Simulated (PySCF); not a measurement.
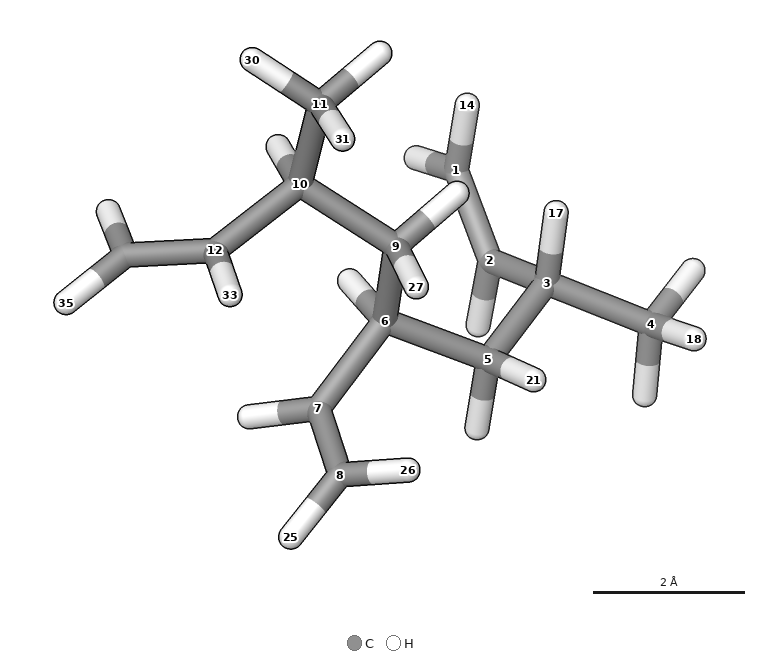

Fig. 1: The structure (stick view, seen at a tilt; atoms are numbered from 1 in the order of the input). Bond lengths as drawn: C–C 1.32 to 1.54 Å and C–H 1.08 to 1.10 Å.

## C$_{13}$H$_{22}$: NMR shielding calculation

System: C$_{13}$H$_{22}$.
Method: GIAO PBE0/6-31G* NMR shielding, non-relativistic, gas phase (PySCF 2.14.0).

The geometry comes from this level: GFN2-xTB. Figures and captions count atoms from 1; the log counts them from 0 in places.

**Input file**
```
{"job": {"xc": "PBE0", "basis": "6-31G*", "kind": "nmr", "pop": false}, "charge": 0, "multiplicity": 1}
C     -2.359291     2.485337    -0.361190
C     -2.682629     1.213403    -0.498245
C     -2.002115     0.254447    -1.427218
C     -3.016473    -0.292644    -2.434694
C     -1.373704    -0.901315    -0.636240
C     -0.269663    -0.447873     0.335995
C     -0.058373    -1.498930     1.394649
C      0.300199    -2.746658     1.151830
C      1.034128    -0.139612    -0.413347
C      2.032678     0.658743     0.432938
C      3.239309     1.059757    -0.421818
C      2.508132    -0.134612     1.611096
C      2.434126     0.267779     2.865552
H     -1.554736     2.929327    -0.925443
H     -2.880165     3.140273     0.317069
H     -3.493614     0.790950     0.081642
H     -1.220684     0.787660    -1.977136
H     -2.530511    -0.967844    -3.135548
H     -3.469955     0.521431    -2.995938
H     -3.805464    -0.838668    -1.921737
H     -0.962940    -1.632982    -1.334240
H     -2.161218    -1.397575    -0.063563
H     -0.609680     0.471952     0.822954
H     -0.242396    -1.189377     2.414315
H      0.424234    -3.465937     1.943439
H      0.490359    -3.107428     0.154268
H      1.497959    -1.073937    -0.735020
H      0.803392     0.443773    -1.306752
H      1.539238     1.569068     0.790839
H      3.948744     1.633426     0.170341
H      3.745480     0.174912    -0.802219
H      2.923612     1.666844    -1.267604
H      2.965002    -1.085531     1.369932
H      1.987082     1.211897     3.132535
H      2.808508    -0.327503     3.681123
```

The first line tells a small driver script what to run in PySCF; the rest is the geometry in Å.

Command:
```bash
OMP_NUM_THREADS=1 python <driver script> task.json out
```

**Output**
```
coarse grid: 27760 points
cycle   1  E = -507.9220671880  dE =  1.410e+00  |g| = 6.114e-01  |ddm| = 5.089e+00
cycle   2  E = -507.9308974467  dE = -8.830e-03  |g| = 5.949e-01  |ddm| = 1.363e+00
cycle   3  E = -508.0278921835  dE = -9.699e-02  |g| = 5.980e-02  |ddm| = 7.258e-01
cycle   4  E = -508.0282532990  dE = -3.611e-04  |g| = 4.694e-02  |ddm| = 1.016e-01
cycle   5  E = -508.0288252335  dE = -5.719e-04  |g| = 5.494e-03  |ddm| = 4.399e-02
cycle   6  E = -508.0288319815  dE = -6.748e-06  |g| = 1.742e-03  |ddm| = 6.778e-03
final grid: 263888 points
cycle   7  E = -507.9168224847  dE = -9.404e-05  |g| = 1.273e-02  |ddm| = 4.910e-02
cycle   8  E = -507.9168180871  dE =  4.398e-06  |g| = 1.351e-02  |ddm| = 2.893e-02
cycle   9  E = -507.9168670105  dE = -4.892e-05  |g| = 1.733e-03  |ddm| = 1.576e-02
cycle  10  E = -507.9168677727  dE = -7.622e-07  |g| = 3.939e-04  |ddm| = 1.942e-03
cycle  11  E = -507.9168678084  dE = -3.569e-08  |g| = 1.218e-04  |ddm| = 3.933e-04
cycle  12  E = -507.9168678119  dE = -3.562e-09  |g| = 3.225e-05  |ddm| = 1.533e-04
cycle  13  E = -507.9168678122  dE = -2.367e-10  |g| = 1.082e-05  |ddm| = 4.284e-05
```

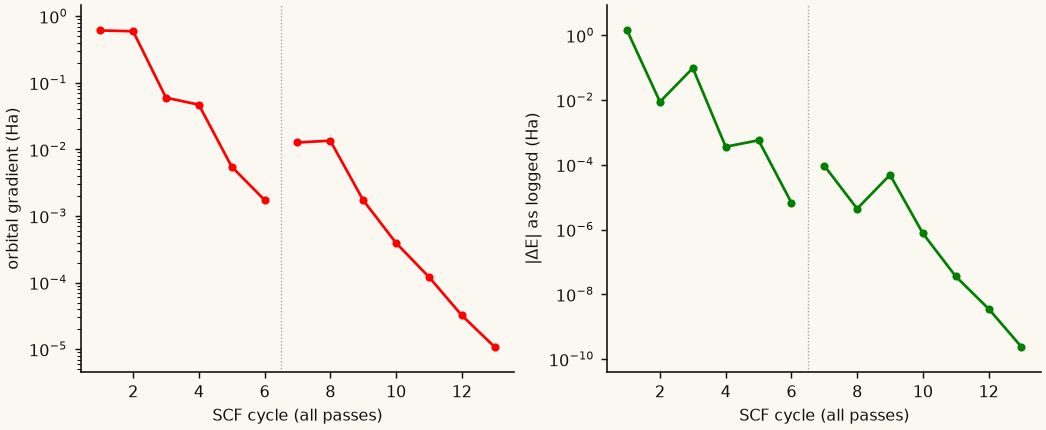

Fig. 2: Convergence of the self-consistent field: orbital gradient and size of the energy change against the SCF cycle. The dotted line marks the change from a coarse to the final integration grid. The first 6 cycles use a coarse grid, the final grid takes over at cycle 7, and the field converges after 13 cycles in all.

```
converged SCF energy = -507.9168678122

GIAO shielding tensors (ppm)
atom      isotropic    diamagn.    paramagn.     s11        s22        s33       span
  0 C       85.746     259.732    -173.986    -13.644    101.973    168.910    182.554
  1 C       57.734     253.883    -196.149    -49.308     64.725    157.786    207.093
  2 C      156.416     245.905     -89.489    148.606    152.934    167.708     19.102
  3 C      173.461     246.934     -73.473    158.448    167.467    194.468     36.020
  4 C      151.945     248.701     -96.755    130.685    150.331    174.820     44.135
  5 C      158.416     248.636     -90.219    145.878    159.650    169.721     23.843
  6 C       51.637     256.034    -204.398    -65.666     49.625    170.951    236.616
  7 C       88.863     260.818    -171.956    -12.667     98.264    180.991    193.658
  8 C      149.733     251.243    -101.510    131.967    144.885    172.347     40.380
  9 C      153.052     245.097     -92.044    147.517    152.072    159.568     12.051
 10 C      173.032     248.259     -75.227    156.503    168.418    194.177     37.674
 11 C       52.626     253.557    -200.931    -58.956     56.648    160.187    219.144
 12 C       89.067     258.500    -169.433     -5.818    103.831    169.188    175.006
 13 H       27.165      35.138      -7.973     23.294     26.907     31.294      8.000
 14 H       27.294      30.180      -2.887     24.077     26.525     31.279      7.202
 15 H       26.532      31.540      -5.009     23.542     26.888     29.165      5.623
 16 H       29.973      35.392      -5.419     26.758     30.739     32.423      5.665
 17 H       31.315      29.970       1.345     26.923     29.659     37.363     10.440
 18 H       31.188      28.616       2.572     26.679     29.022     37.863     11.184
 19 H       31.486      29.816       1.670     27.933     29.713     36.812      8.879
 20 H       30.719      35.737      -5.017     26.120     32.427     33.612      7.492
 21 H       31.037      35.239      -4.202     26.299     32.278     34.535      8.236
 22 H       30.002      38.023      -8.021     25.753     30.798     33.455      7.702
 23 H       25.659      33.814      -8.155     22.743     26.089     28.144      5.401
 24 H       27.323      30.989      -3.667     24.383     26.704     30.881      6.497
 25 H       27.368      35.935      -8.566     22.912     26.623     32.569      9.657
 26 H       30.742      37.405      -6.663     27.644     31.656     32.925      5.281
 27 H       30.344      37.003      -6.659     24.914     31.942     34.175      9.261
 28 H       30.052      35.806      -5.754     27.372     30.189     32.596      5.223
 29 H       31.328      29.609       1.719     26.897     29.124     37.964     11.067
 30 H       31.483      30.834       0.649     27.930     29.940     36.578      8.649
 31 H       31.251      31.104       0.147     26.905     29.877     36.971     10.066
 32 H       26.443      31.550      -5.107     22.451     27.475     29.404      6.953
 33 H       27.385      34.321      -6.935     23.758     26.646     31.751      7.992
 34 H       27.588      29.335      -1.747     24.353     26.606     31.805      7.452
```

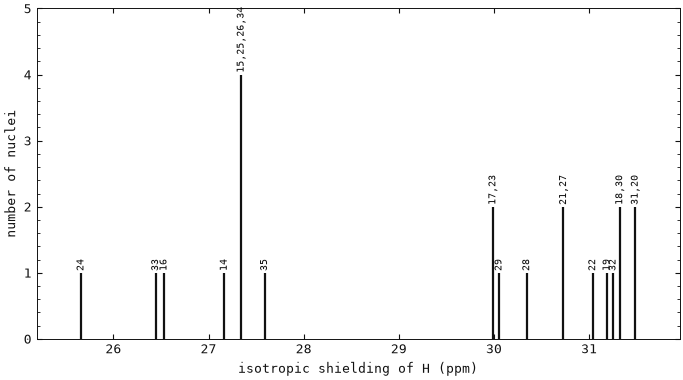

Fig. 3: Isotropic shieldings of the hydrogen nuclei in this fixed geometry, labelled by atom number; shielding grows to the right, so chemical shift grows to the left. The least shielded is H24 (25.7 ppm), the most shielded H20 (31.5 ppm).

**Key numbers**

- outcome: converged
- total energy: −507.916868 hartree
- HOMO: −6.45 eV
- LUMO: 0.79 eV
- dipole moment: 0.48 D
- isotropic shielding, C: 51.6 to 173.5 ppm
- isotropic shielding, H: 25.7 to 31.5 ppm
- hardware: 1 CPU thread, shared host
- wall time: 59 s
- peak memory: 1.4 GiB

Hardware used: one thread of Arm Neoverse V2. The machine was shared with other jobs.
